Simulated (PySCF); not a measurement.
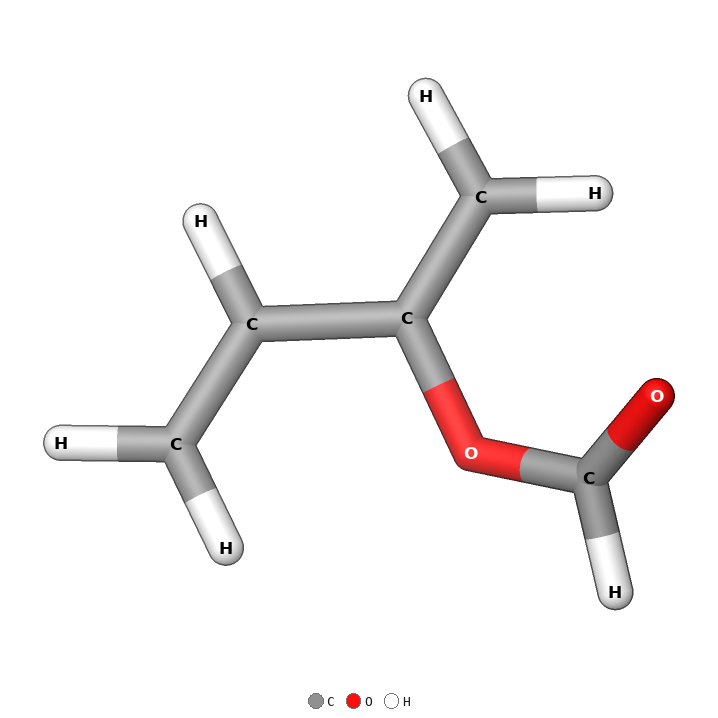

The computed structure is the end point of a GFN2-xTB optimisation. No frequency run is at hand to confirm it as a minimum. Level of theory: PBE0/def2-SVPD, gas phase (PySCF 2.14.0). Excitations: vertical, linear response.

Question: Give the mean static polarisability at this level.

Answer: 70.5 bohr³.

Question: Estimate the brightest of the 6 lowest singlets.

Answer: 6.01 eV.

Question: Give the LUMO energy (Kohn–Sham orbital) at this level.

Answer: −1.25 eV.

Question: Estimate the dipole moment.

Answer: 1.99 D.

The TDDFT PBE0/def2-SVPD run behind this (13 atoms in its input) took 26 s of wall time on one thread of Arm Neoverse V1, with a peak memory of 0.79 GiB. The host was shared with other jobs.
